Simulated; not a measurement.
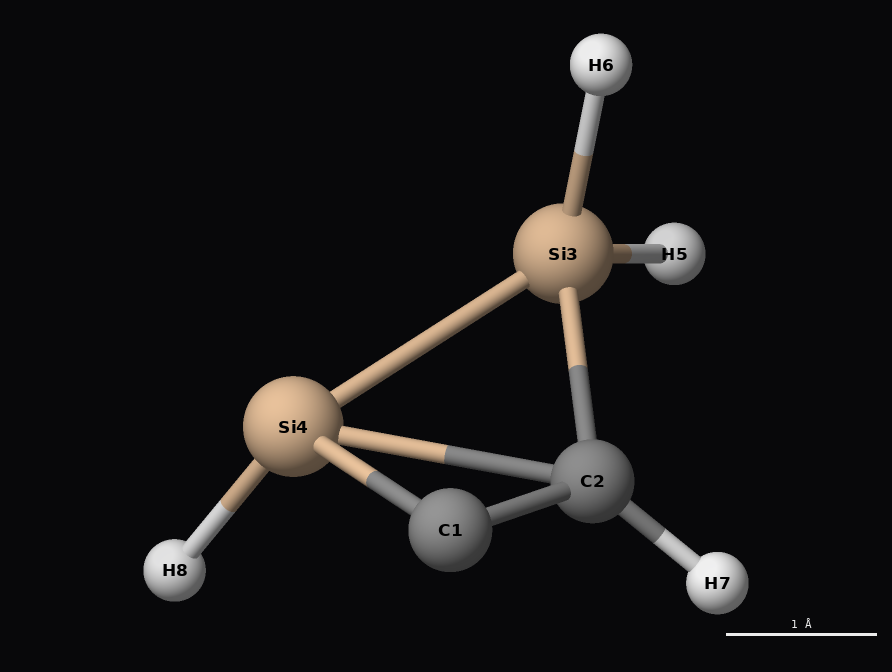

Numbered structure. The geometry was computed by an optimisation with PBE0-D4/def2-TZVP. No frequency run is at hand to confirm it as a minimum.

Estimate the angles C1–C2–Si4, C1–C2–H7, C1–Si4–C2, C1–Si4–H8, C2–Si3–Si4, C2–Si3–H5, C2–Si3–H6, C2–Si4–H8, Si3–C2–Si4, Si4–C2–H7, Si4–Si3–H5, Si4–Si3–H6.

| angle | degrees |
| --- | --- |
| C1–C2–Si4 | 61.1 |
| C1–C2–H7 | 119.7 |
| C1–Si4–C2 | 40.0 |
| C1–Si4–H8 | 117.5 |
| C2–Si3–Si4 | 59.3 |
| C2–Si3–H5 | 117.7 |
| C2–Si3–H6 | 111.8 |
| C2–Si4–H8 | 121.1 |
| Si3–C2–Si4 | 68.5 |
| Si4–C2–H7 | 144.0 |
| Si4–Si3–H5 | 131.7 |
| Si4–Si3–H6 | 115.2 |

Cost: the PBE0-D4/def2-TZVP run behind this (8 atoms in its input) took 33 s of wall time on 2 threads of Arm Neoverse V2. The host was shared, and the program was a development build.
